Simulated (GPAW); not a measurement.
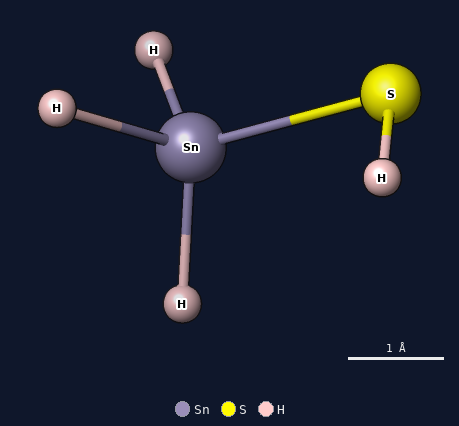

*The input geometry (ball-and-stick view, seen at a tilt). Sticks mark near contacts.*

Bond lengths as drawn: H–S 1.34 Å, H–Sn 1.52 to 1.94 Å and S–Sn 2.47 Å.

# Run report: SnH4S, geometry relaxation (part 1 of 5)

System: SnH4S (Sn(SH)H3).
Method: RPBE/plane waves, scalar-relativistic datasets (GPAW 26.7.0).

The atoms were displaced at random from an optimised geometry.

**Input (mol.py)**
```python
from ase.io import read, write
from ase.optimize import LBFGSLineSearch
from gpaw import GPAW, PW

molecule = read('mol.sdf')
molecule.set_cell([13.0, 13.0, 13.0])
molecule.center()

dft = GPAW(mode=PW(450), xc='RPBE', maxiter=100, symmetry='off', txt='-')
molecule.calc = dft

opt = LBFGSLineSearch(molecule, trajectory='mol.traj')
converged = opt.run(fmax=0.05, steps=60)
print('Converged:', converged)
print(f'Final energy            {molecule.get_potential_energy():.5f} eV')
print(f'r(H3-Sn0)               {molecule.get_distance(3, 0):.4f} Ang')
print(f'r(H4-Sn0) = {molecule.get_distance(4, 0):.4f} Ang')
write('relaxed.xyz', molecule)
```

**File mol.sdf**
```

     RDKit          3D

  6  5  0  0  0  0  0  0  0  0999 V2000
    0.3009   -0.1728   -0.5522 Sn  0  0  0  0  0  4  0  0  0  0  0  0
    0.2551    0.0455    1.9059 S   0  0  0  0  0  0  0  0  0  0  0  0
   -1.0727    0.0415    2.0731 H   0  0  0  0  0  0  0  0  0  0  0  0
    1.6729    0.0952   -1.1429 H   0  0  0  0  0  0  0  0  0  0  0  0
   -0.5645    1.4253   -1.2233 H   0  0  0  0  0  0  0  0  0  0  0  0
   -0.6475   -1.4622   -1.0418 H   0  0  0  0  0  0  0  0  0  0  0  0
  2  1  1  0
  3  2  1  0
  4  1  1  0
  5  1  1  0
  6  1  1  0
M  END
$$$$
```

Run on 1 thread of Intel Xeon @ 2.50GHz (Skylake/Cascade Lake), 12 GiB of memory available, shared host.

Command:
```bash
python mol.py > mol.log
```

**What the program printed**
```
__  _  _
 | _ |_)|_||  |
 |__||  | ||/\| - 26.7.0

units:  Angstrom and eV
cores:  1
OpenMP: False

Versions:
  Python: 3.12.14
  ASE:    3.29.0
  Numpy:  2.5.5
  Scipy:  1.18.1
  Libxc:  7.0.0

        _gpaw.cpython-312-x86_64-linux-gnu.so

Input parameters:
  mode=PW(ecut=450.00000000000006),
  maxiter=100,
  symmetry=Symmetry(point_group=False, time_reversal=False),
  xc=XC(name='RPBE')

Diagonalizing LCAO Hamiltonian
Converting LCAO to pw mode
         .-------------------------------.
        /|                               |
       / |                               |
      /  |                               |
     /   |                               |
    /    |                               |
   /     |                               |
  /      |                               |
 *       |                               |
 |       |                               |
 |       |        H  S                   |
 |       |                               |
 |       |                               |
 |       |          HSn                  |
 |       |              H                |
 |       |        H                      |
 |       .-------------------------------.
 |      /                               /
 |     /                               /
 |    /                               /
 |   /                               /
 |  /                               /
 | /                               /
 |/                               /
 *-------------------------------*

Atoms  # Å, Bohr magnetons
|   | symbol |        x |        y |        z |    initial magnetic moments |
|---|--------|----------|----------|----------|-----------------------------|
| 0 |     Sn | 6.500800 | 6.345650 | 5.522900 | ( 0.0000,  0.0000,  0.0000) |
| 1 |      S | 6.455000 | 6.563950 | 7.981000 | ( 0.0000,  0.0000,  0.0000) |
| 2 |      H | 5.127200 | 6.559950 | 8.148200 | ( 0.0000,  0.0000,  0.0000) |
| 3 |      H | 7.872800 | 6.613650 | 4.932200 | ( 0.0000,  0.0000,  0.0000) |
| 4 |      H | 5.635400 | 7.943750 | 4.851800 | ( 0.0000,  0.0000,  0.0000) |
| 5 |      H | 5.552400 | 5.056250 | 5.033300 | ( 0.0000,  0.0000,  0.0000) |

Unit cell  # Å
| periodic |         x |         y |         z |   lengths |    angles |
|----------|-----------|-----------|-----------|-----------|-----------|
|       no | 13.000000 |  0.000000 |  0.000000 | 13.000000 | 90.000000 |
|       no |  0.000000 | 13.000000 |  0.000000 | 13.000000 | 90.000000 |
|       no |  0.000000 |  0.000000 | 13.000000 | 13.000000 | 90.000000 |

Number of symmetries: 1
Symmetry operations  # r_c * U_cc + t_c -> r_c
|   | kind |            matrix            |
|---|------|------------------------------|
| 0 |  E   |  1, 0, 0,  0, 1, 0,  0, 0, 1 |

BZ-sampling:
  Number of BZ points: 1
  Number of IBZ points: 1

  Monkhorst-Pack size: [1, 1, 1]
  Monkhorst-Pack shift: [0, 0, 0]

K-points  # in reciprocal-cell coordinates
|   |                                coordinates |     weight |
|---|--------------------------------------------|------------|
| 0 | (  0.00000000,   0.00000000,   0.00000000) | 1.00000000 |

Plane wave coefficients: 23749
Cutoff: 450.00000000000006 eV

Spin-components: 1 (collinear spins)
Bands:           17
Projectors:      23
Spin-degeneracy: 2
Datatype:        float64

  Storage: CPU
  Wave functions: 6_459_728 bytes (6_459_728 per core)
  Projectors: 11_019_536 bytes (11_019_536 per core)

Parallelization:
  kpt:    1
  domain: 1
  band:   1

Density:
  Valence electrons: 24.0
  Components: 1
  Grid points: [64 64 64]
  Charge: 0.0  # |e|

Potential:
  Grid points: [64 64 64]

species:
  Sn:
    name:    Tin
    Z:       50.0
    valence: 14
    core:    36
    charge:  0.0  # [|e|]
    file:    Sn.RPBE.gz
    compensation charges:
      type: gauss
      rc: 0.38  # [Å]
      lmax: 2
    cutoffs:
      filter: 2.23  # [Å]
      core: 2.35  # [Å]
    projectors
    | kind |    occ | energy [eV] | rcut [Å] |
    |------|--------|-------------|----------|
    |   5s |  2.000 |     -10.465 |    1.201 |
    |   5p |  2.000 |      -3.644 |    1.270 |
    |   4d | 10.000 |     -25.852 |    1.185 |
    |    s |        |      16.747 |    1.201 |
    |    p |        |      23.567 |    1.270 |
    |    d |        |       1.359 |    1.185 |

    Using partial waves for Sn as LCAO basis

  S:
    name:    Sulfur
    Z:       16.0
    valence: 6
    core:    10
    charge:  0.0  # [|e|]
    file:    S.RPBE.gz
    compensation charges:
      type: gauss
      rc: 0.24  # [Å]
      lmax: 2
    cutoffs:
      filter: 1.77  # [Å]
      core: 1.66  # [Å]
    projectors
    | kind |    occ | energy [eV] | rcut [Å] |
    |------|--------|-------------|----------|
    |   3s |  2.000 |     -17.247 |    0.974 |
    |   3p |  4.000 |      -6.991 |    0.979 |
    |    s |        |       9.964 |    0.974 |
    |    p |        |      20.220 |    0.979 |
    |    d |        |       0.000 |    0.900 |

    Using partial waves for S as LCAO basis

  H:
    name:    Hydrogen
    Z:       1.0
    valence: 1
    core:    0
    charge:  0.0  # [|e|]
    file:    H.RPBE.gz
    compensation charges:
      type: gauss
      rc: 0.15  # [Å]
      lmax: 2
    cutoffs:
      filter: 0.85  # [Å]
      core: 0.53  # [Å]
    projectors
    | kind |    occ | energy [eV] | rcut [Å] |
    |------|--------|-------------|----------|
    |   1s |  1.000 |      -6.572 |    0.476 |
    |    s |        |      20.639 |    0.476 |
    |    p |        |       0.000 |    0.476 |

    Using partial waves for H as LCAO basis

Reference energy: -178931.684839  # eV

eigensolver:
  PPCG
  Converge bands: occupied
  niter=2

density mixing:
  MSR1-Mixer
  Pratt-step length: 0.05
  Maximum mixing coefficient: 0.75
  Old densities: 10
  SVD Regularization: 0.005
  Good broyden scale: 1.0
  Trust region scale: 1.0
  Backstep threshold: 4.0
  History deletion threshold: 6.0
  Fourier metric: weight=20.0, sigma=0.015

occupation numbers:
  # Zero width

poisson solver:
  ecut: 3600.0000000000005  # eV

xc functional:
  name: RPBE with 2 nearest neighbor stencil

Initialization done in: 4.215 s

convergence criteria:
- Maximum [total energy] change in last 3 cyles: 0.0005 eV / valence electron
- Maximum integral of absolute [dens]ity change: 0.0001 electrons / valence electron
- Maximum integral of absolute [eigenst]ate change: 4e-08 eV^2 / valence electron
maximum number of iterations: 100

SCF iterations
|iter     |     time |      energy | eigst |  dens |
|---------|----------|-------------|-------|-------|
|iter:   1| 00:00:05 |  -20.852135 | +0.35 |       |
|iter:   2| 00:00:06 |  -20.724146 | -1.21 | -0.87 |
|iter:   3| 00:00:08 |  -19.767356 | -1.14 | -0.91 |
|iter:   4| 00:00:10 |  -19.681481 | -1.69 | -1.45 |
|iter:   5| 00:00:12 |  -19.679995 | -2.89 | -1.86 |
|iter:   6| 00:00:14 |  -19.682068c| -3.65 | -2.16 |
|iter:   7| 00:00:16 |  -19.682528c| -4.36 | -2.63 |
|iter:   8| 00:00:18 |  -19.682574c| -5.14 | -3.20 |
|iter:   9| 00:00:20 |  -19.682578c| -5.80 | -3.87 |
|iter:  10| 00:00:22 |  -19.682579c| -6.50 | -4.35c|
|iter:  11| 00:00:24 |  -19.682579c| -7.12 | -4.82c|
|iter:  12| 00:00:25 |  -19.682579c| -7.40c| -5.40c|

Converged in 12 steps
SCF loop duration: 21.388 s (1.782 s/step)
Energy contributions relative to reference atoms: (reference = -178931.684839)

Energy contributions:
  Kinetic:          25.851976
  Coulomb:         -28.036372
  Zero:              0.033930
  External:          0.000000
  Xc:              -17.532114
  Entropy:           0.000000
  Spinorbit:         0.000000
  ----------------------------
  Free energy:     -19.682579
  Extrapolated:    -19.682579

dipole moment: (0.023251, -0.216493, -0.239681)  # |e|*Ang

Fermi level: -3.665
Eigenvalues  # (at kpt = [0.000, 0.000, 0.000])
| band index |      eig [eV] | occ [0-2] |
|------------|---------------|-----------|
|          0 |       -26.102 |     2.000 |
|        ... |               |           |
|          4 |       -25.858 |     2.000 |
|          5 |       -17.554 |     2.000 |
|          6 |       -12.809 |     2.000 |
|          7 |        -9.661 |     2.000 |
|          8 |        -8.641 |     2.000 |
|          9 |        -7.502 |     2.000 |
|         10 |        -7.011 |     2.000 |
|         11 |        -5.751 |     2.000 |
|         12 |        -1.579 |     0.000 |
|         13 |        -0.947 |     0.000 |
|         14 |        -0.543 |     0.000 |
|         15 |         0.022 |     0.000 |
|         16 |         0.158 |     0.000 |

Gap: 4.172 eV
Transition (v -> c):
  (s=0, k=0, n=11, [0.00, 0.00, 0.00]) -> (s=0, k=0, n=12, [0.00, 0.00, 0.00])
No difference between direct/indirect transitions
vacuum-level: 0.269  # V

Forces  # eV/Ang
|        x |        y |        z |
|----------|----------|----------|
| -4.42044 |  1.82475 |  1.14880 |  # Sn   0
|  0.74882 | -0.08450 | -0.11378 |  # S    1
| -0.45229 | -0.03705 | -0.18859 |  # H    2
|  3.80076 |  0.27395 | -1.27645 |  # H    3
|  0.52698 | -1.37395 |  0.59266 |  # H    4
| -0.20458 | -0.60272 | -0.16288 |  # H    5

Force computation time: 1.510  # s
                 Step     Time          Energy          fmax
LBFGSLineSearch:    0 00:00:27      -19.682579        4.918310
         .-------------------------------.
        /|                               |
       / |                               |
      /  |                               |
     /   |                               |
    /    |                               |
   /     |                               |
  /      |                               |
 *       |                               |
 |       |                               |
 |       |        H  S                   |
 |       |                               |
 |       |                               |
 |       |          HSn                  |
 |       |               H               |
 |       |        H                      |
 |       .-------------------------------.
 |      /                               /
 |     /                               /
 |    /                               /
 |   /                               /
 |  /                               /
 | /                               /
 |/                               /
 *-------------------------------*

Atoms  # Å, Bohr magnetons
|   | symbol |        x |        y |        z |    initial magnetic moments |
|---|--------|----------|----------|----------|-----------------------------|
| 0 |     Sn | 6.437651 | 6.371718 | 5.539311 | ( 0.0000,  0.0000,  0.0000) |
| 1 |      S | 6.465697 | 6.562743 | 7.979375 | ( 0.0000,  0.0000,  0.0000) |
| 2 |      H | 5.120739 | 6.559421 | 8.145506 | ( 0.0000,  0.0000,  0.0000) |
| 3 |      H | 7.927097 | 6.617564 | 4.913965 | ( 0.0000,  0.0000,  0.0000) |
| 4 |      H | 5.642928 | 7.924122 | 4.860267 | ( 0.0000,  0.0000,  0.0000) |
| 5 |      H | 5.549477 | 5.047640 | 5.030973 | ( 0.0000,  0.0000,  0.0000) |

Unit cell  # Å
| periodic |         x |         y |         z |   lengths |    angles |
|----------|-----------|-----------|-----------|-----------|-----------|
|       no | 13.000000 |  0.000000 |  0.000000 | 13.000000 | 90.000000 |
|       no |  0.000000 | 13.000000 |  0.000000 | 13.000000 | 90.000000 |
|       no |  0.000000 |  0.000000 | 13.000000 | 13.000000 | 90.000000 |

Initialization done in: 1.470 s

convergence criteria:
- Maximum [total energy] change in last 3 cyles: 0.0005 eV / valence electron
- Maximum integral of absolute [dens]ity change: 0.0001 electrons / valence electron
- Maximum integral of absolute [eigenst]ate change: 4e-08 eV^2 / valence electron
maximum number of iterations: 100

SCF iterations
|iter     |     time |      energy | eigst |  dens |
|---------|----------|-------------|-------|-------|
|iter:   1| 00:00:29 |  -20.209924 | -0.98 |       |
|iter:   2| 00:00:31 |  -20.194452 | -3.00 | -1.78 |
|iter:   3| 00:00:33 |  -20.131535 | -2.31 | -1.83 |
|iter:   4| 00:00:34 |  -20.123764 | -2.70 | -2.22 |
|iter:   5| 00:00:36 |  -20.123651c| -4.20 | -2.60 |
|iter:   6| 00:00:38 |  -20.123660c| -5.38 | -3.06 |
|iter:   7| 00:00:40 |  -20.123659c| -6.30 | -3.71 |
|iter:   8| 00:00:42 |  -20.123659c| -7.10 | -4.23c|
|iter:   9| 00:00:44 |  -20.123659c| -7.50c| -4.75c|

Converged in 9 steps
SCF loop duration: 15.311 s (1.701 s/step)
Energy contributions relative to reference atoms: (reference = -178931.684839)

Energy contributions:
  Kinetic:          22.836463
  Coulomb:         -25.849897
  Zero:              0.044234
  External:          0.000000
  Xc:              -17.154459
  Entropy:           0.000000
  Spinorbit:         0.000000
  ----------------------------
  Free energy:     -20.123659
  Extrapolated:    -20.123659

dipole moment: (-0.062289, -0.173988, -0.210173)  # |e|*Ang

Fermi level: -3.688
Eigenvalues  # (at kpt = [0.000, 0.000, 0.000])
| band index |      eig [eV] | occ [0-2] |
|------------|---------------|-----------|
|          0 |       -25.942 |     2.000 |
|        ... |               |           |
|          4 |       -25.772 |     2.000 |
|          5 |       -17.576 |     2.000 |
|          6 |       -12.599 |     2.000 |
|          7 |        -9.677 |     2.000 |
|          8 |        -8.383 |     2.000 |
|          9 |        -7.591 |     2.000 |
|         10 |        -7.177 |     2.000 |
|         11 |        -5.818 |     2.000 |
|         12 |        -1.558 |     0.000 |
|         13 |        -0.908 |     0.000 |
|         14 |        -0.456 |     0.000 |
|         15 |        -0.024 |     0.000 |
|         16 |         0.118 |     0.000 |

Gap: 4.259 eV
Transition (v -> c):
  (s=0, k=0, n=11, [0.00, 0.00, 0.00]) -> (s=0, k=0, n=12, [0.00, 0.00, 0.00])
No difference between direct/indirect transitions
vacuum-level: 0.269  # V

Forces  # eV/Ang
|        x |        y |        z |
|----------|----------|----------|
| -1.63293 |  1.97338 |  0.02511 |  # Sn   0
|  0.20889 | -0.06237 |  0.04883 |  # S    1
| -0.02109 | -0.02465 | -0.15036 |  # H    2
|  1.39557 | -0.18140 | -0.28369 |  # H    3
|  0.29855 | -1.08882 |  0.52656 |  # H    4
| -0.24963 | -0.61610 | -0.16653 |  # H    5
```

Run time: the GPAW run behind this (6 atoms in its input) needed 4.6 min of wall time on one thread of Intel Xeon Platinum 8259CL (Skylake/Cascade Lake). The machine was shared, so the time is rough.
